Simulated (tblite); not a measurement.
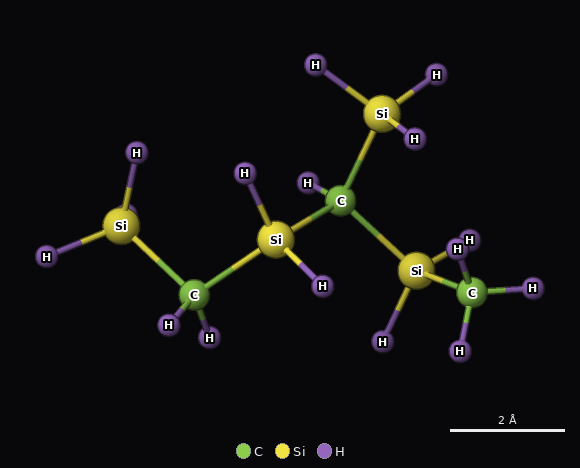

This is the input geometry for a relaxation of C$_{3}$H$_{16}$Si$_{4}$. The picture is a ball-and-stick view, seen face on.

The calculation used GFN2-xTB geometry optimisation, gas phase in tblite 0.8.0.

```xyz
23

C     2.8171   -0.7331   -0.7709
Si    1.7565    0.8118   -0.9795
C     0.4082    0.7385    0.3112
Si    1.1183    0.5761    2.0262
Si   -0.6388   -0.8111    0.1226
C    -2.0666   -0.6039   -1.0429
Si   -3.4159    0.3410   -0.1537
H     3.8758   -0.4100   -0.7759
H     2.6639   -1.4179   -1.6238
H     2.5774   -1.2154    0.2129
H     1.1848    0.8293   -2.3357
H     2.6240    1.9763   -0.8137
H    -0.2135    1.6648    0.2763
H     2.0090    1.6664    2.3885
H     1.7762   -0.7434    2.0707
H    -0.0529    0.4471    2.9470
H    -1.1792   -1.0993    1.4509
H     0.2546   -1.8817   -0.3203
H    -1.8077   -0.1480   -2.0045
H    -2.4493   -1.6289   -1.2438
H    -4.6852   -0.2987   -0.5339
H    -3.1567    0.2001    1.2827
H    -3.4047    1.7671   -0.4804
```

What does the optimiser find from here?

The energy falls by 0.606 eV in 247 geometry steps. H21 moves most after the best rigid fit: 1.68 Å. By element the largest moves are H 1.68 Å, Si 0.79 Å, C 0.59 Å. Some distances before and after: Si5–C6 1.855 → 1.900 Å, Si2–C3 1.868 → 1.906 Å, C3–Si4 1.863 → 1.901 Å, C1–H10 1.122 → 1.086 Å. Bond angles that change, for instance: Si4–C3–Si5 103.5° → 111.3°, Si5–C6–Si7 108.2° → 115.4°, Si5–C3–H13 111.8° → 106.2°. Among other motions, groups turn about C1–Si2 by about 50°, C6–Si7 by about 30°, C3–Si5 by about 25°. Cost: 4.8 s on 1 thread of Arm Neoverse N1, on a shared host.

History of the run:

| step | E − E(0), eV |
| --- | --- |
| 0 | 0.0000 |
| 1 | -0.0983 |
| 2 | -0.1437 |
| 3 | -0.1750 |
| 4 | -0.2169 |
| 5 | -0.2449 |
| 6 | -0.2717 |
| 7 | -0.2986 |
| 8 | -0.3244 |
| 9 | -0.3461 |
| 10 | -0.3645 |
| 22 | -0.4652 |
| 35 | -0.4886 |
| 47 | -0.4968 |
| 60 | -0.5251 |
| 72 | -0.5404 |
| 85 | -0.5537 |
| 97 | -0.5599 |
| 110 | -0.5694 |
| 122 | -0.5749 |
| 135 | -0.5831 |
| 147 | -0.5857 |
| 160 | -0.5886 |
| 172 | -0.5911 |
| 185 | -0.5975 |
| 197 | -0.6007 |
| 210 | -0.6019 |
| 222 | -0.6042 |
| 235 | -0.6052 |
| 247 | -0.6057 |

The structure at the end:

```xyz
23

C     2.5479   -0.4594   -1.2124
Si    1.3119    0.9154   -0.7937
C     0.3300    0.4808    0.7811
Si    1.4206    0.4160    2.3365
Si   -0.7365   -1.0858    0.6176
C    -1.9421   -0.9475   -0.8447
Si   -3.0731    0.5740   -0.8247
H     3.1077   -0.2225   -2.1119
H     2.0456   -1.4080   -1.3771
H     3.2635   -0.6005   -0.4082
H     0.4047    1.1118   -1.9371
H     2.0398    2.1798   -0.5891
H    -0.3678    1.3100    0.9313
H     2.2127    1.6451    2.4562
H     2.3312   -0.7308    2.2818
H     0.5839    0.2875    3.5339
H    -1.5205   -1.2905    1.8469
H     0.1152   -2.2736    0.4351
H    -1.3798   -0.9568   -1.7781
H    -2.5615   -1.8444   -0.8578
H    -4.0680    0.4663   -1.8986
H    -3.7765    0.6625    0.4580
H    -2.2937    1.7977   -1.0349
```

The end point in the same view:

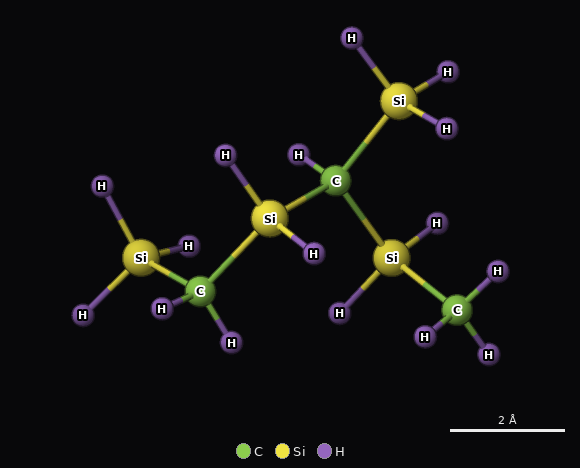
